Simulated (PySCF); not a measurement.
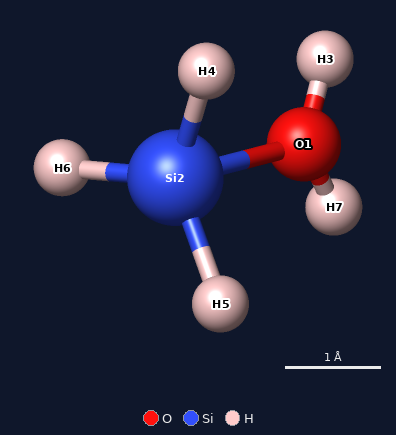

The input geometry (ball-and-stick view, seen at a tilt; atoms are numbered from 1 in the order of the input). Bond lengths as drawn: H–O 0.97 Å, H–Si 1.45 to 1.46 Å and O–Si 1.89 Å.

**Geometry relaxation of SiH5O (charge +1)**

- system: SiH5O, charge +1, SMILES [OH2+][SiH3]
- method: PBE0-D3(BJ)/def2-SVP geometry optimisation, gas phase (PySCF 2.14.0)

The input
```
{"job": {"xc": "PBE0", "basis": "def2-SVP", "d3": "d3bj", "grid": 1, "kind": "geom"}, "charge": 1, "multiplicity": 1}
O      1.102187    -0.253596    -0.427361
Si    -0.688142     0.147985     0.044583
H      1.857230    -0.040940     0.144034
H     -0.554103    -0.224289     1.443035
H     -1.293274    -0.788517    -0.887544
H     -0.742866     1.565863    -0.279741
H      1.392568    -0.392184    -1.343000
```

The first line tells a small driver script what to run in PySCF; the rest is the geometry in Å.

Machine: 1 CPU thread, shared host.

Launched with:
```bash
OMP_NUM_THREADS=1 python <driver script> task.json out
```

Log
```
step   0  E = -367.08764454  max force = 0.019772
step   1  E = -367.08874672  max force = 0.016190
step   2  E = -367.08933829  max force = 0.005134
step   3  E = -367.08949852  max force = 0.001294
step   4  E = -367.08951472  max force = 0.000393
step   5  E = -367.08952002  max force = 0.000317
optimisation converged
```

Trajectory as extended XYZ (Å, eV, eV/Å), 6 frames, from step=0 to step=5
```
7
Properties=species:S:1:pos:R:3:forces:R:3 step=0 energy=-9988.96360
O     1.1022   -0.2536   -0.4274   -0.4333   0.0890   0.1296
Si   -0.6881    0.1480    0.0446    1.0167  -0.2028  -0.2822
H     1.8572   -0.0409    0.1440    0.1405   0.0113   0.0266
H    -0.5541   -0.2243    1.4430   -0.1864  -0.0765   0.4824
H    -1.2933   -0.7885   -0.8875   -0.4139  -0.2420  -0.2158
H    -0.7429    1.5659   -0.2797   -0.2123   0.4379  -0.0403
H     1.3926   -0.3922   -1.3430    0.0886  -0.0170  -0.1003
7
Properties=species:S:1:pos:R:3:forces:R:3 step=1 energy=-9988.99359
O     1.1134   -0.1955   -0.4395    0.6594  -0.1179  -0.1878
Si   -0.6073    0.1102    0.0259   -0.8325   0.1207   0.2402
H     1.8767   -0.0015    0.1366   -0.0228  -0.0167  -0.0127
H    -0.5892   -0.2661    1.4531    0.1000   0.0155   0.0140
H    -1.3211   -0.8258   -0.8647    0.0765  -0.0070  -0.0727
H    -0.8076    1.5458   -0.2580    0.0266   0.0121  -0.0103
H     1.4112   -0.3507   -1.3556   -0.0071  -0.0066   0.0293
7
Properties=species:S:1:pos:R:3:forces:R:3 step=2 energy=-9989.00969
O     1.1386   -0.1965   -0.4529   -0.2640   0.0412   0.0755
Si   -0.6491    0.1050    0.0436    0.1483   0.0263  -0.0578
H     1.9027    0.0021    0.1175   -0.0174  -0.0001   0.0083
H    -0.5794   -0.2677    1.4738    0.0390  -0.0096  -0.0738
H    -1.3289   -0.8329   -0.8771    0.0740   0.0173   0.0386
H    -0.8479    1.5453   -0.2402    0.0391  -0.0734   0.0076
H     1.4325   -0.3427   -1.3699   -0.0190  -0.0017   0.0016
7
Properties=species:S:1:pos:R:3:forces:R:3 step=3 energy=-9989.01405
O     1.1191   -0.1957   -0.4513    0.0093   0.0195   0.0008
Si   -0.6452    0.1109    0.0448    0.0665  -0.0008  -0.0309
H     1.8848   -0.0035    0.1192    0.0005  -0.0025  -0.0048
H    -0.5506   -0.2671    1.4680   -0.0292  -0.0135   0.0117
H    -1.3072   -0.8296   -0.8797   -0.0321  -0.0106   0.0168
H    -0.8378    1.5477   -0.2374   -0.0134   0.0085   0.0037
H     1.4094   -0.3492   -1.3683   -0.0016  -0.0006   0.0028
7
Properties=species:S:1:pos:R:3:forces:R:3 step=4 energy=-9989.01449
O     1.1239   -0.1673   -0.4610    0.0004  -0.0160   0.0058
Si   -0.6415    0.0929    0.0489   -0.0097   0.0202  -0.0039
H     1.8895    0.0284    0.1082    0.0078   0.0001  -0.0021
H    -0.5458   -0.2969    1.4691    0.0101  -0.0006   0.0088
H    -1.3044   -0.8548   -0.8679    0.0031  -0.0049  -0.0108
H    -0.8607    1.5281   -0.2225   -0.0166   0.0013   0.0057
H     1.4111   -0.3168   -1.3795    0.0048   0.0000  -0.0034
7
Properties=species:S:1:pos:R:3:forces:R:3 step=5 energy=-9989.01463
O     1.1243   -0.1651   -0.4640    0.0020   0.0002  -0.0021
Si   -0.6407    0.0916    0.0512   -0.0163  -0.0005   0.0052
H     1.8923    0.0316    0.1019   -0.0016   0.0009   0.0006
H    -0.5375   -0.3007    1.4708    0.0065   0.0004  -0.0025
H    -1.3015   -0.8572   -0.8669    0.0068   0.0009  -0.0011
H    -0.8740    1.5261   -0.2141    0.0034  -0.0022   0.0001
H     1.4089   -0.3130   -1.3837   -0.0008   0.0003  -0.0001
```

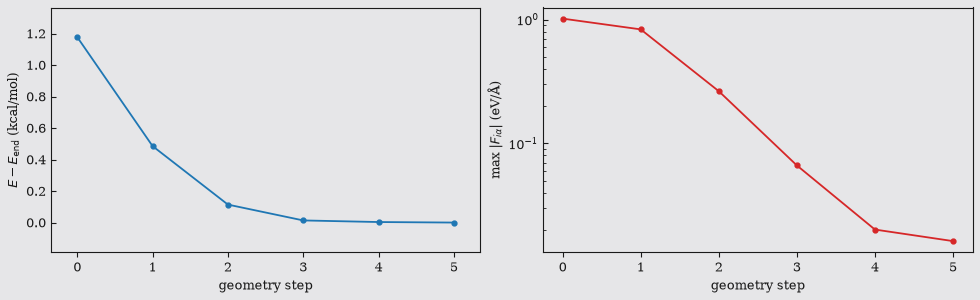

Progress of the relaxation, step by step (steps are counted from 0).

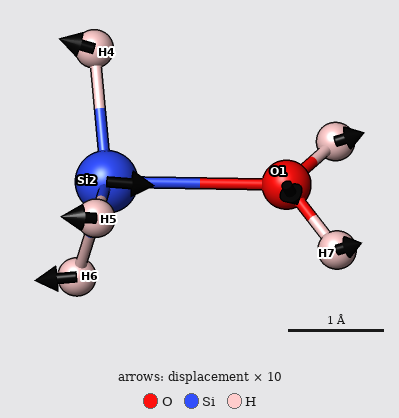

The starting structure with the displacements as black arrows, magnified 10 times (ball-and-stick view, seen at a tilt). The two geometries are laid on each other by the best rigid fit. The energy falls by 1.18 kcal/mol in 5 geometry steps. Largest force component: 1 eV/Å at the start, 0.016 eV/Å at the end. The largest move after the best rigid fit is that of Si2, 0.051 Å. By element the largest moves are Si 0.051 Å, H 0.045 Å, O 0.035 Å. Among the contacts that change: O1–Si2 1.895 → 1.857 Å, Si2–H4 1.453 → 1.476 Å, Si2–H6 1.456 → 1.477 Å. Among the angles that change: O1–Si2–H4 95.6° → 99.4°, O1–Si2–H6 100.7° → 103.6°, H4–Si2–H5 119.4° → 117.3°. (Atoms are counted from 1 in the order of the input.)

Key numbers

| quantity | value |
| --- | --- |
| outcome | converged |
| total energy | −367.089520 hartree |
| point group | Cs |
| wall time | 3.9 s |
| peak memory | 0.43 GiB |

Hardware: one thread of Arm Neoverse V2. The machine was shared with other jobs.
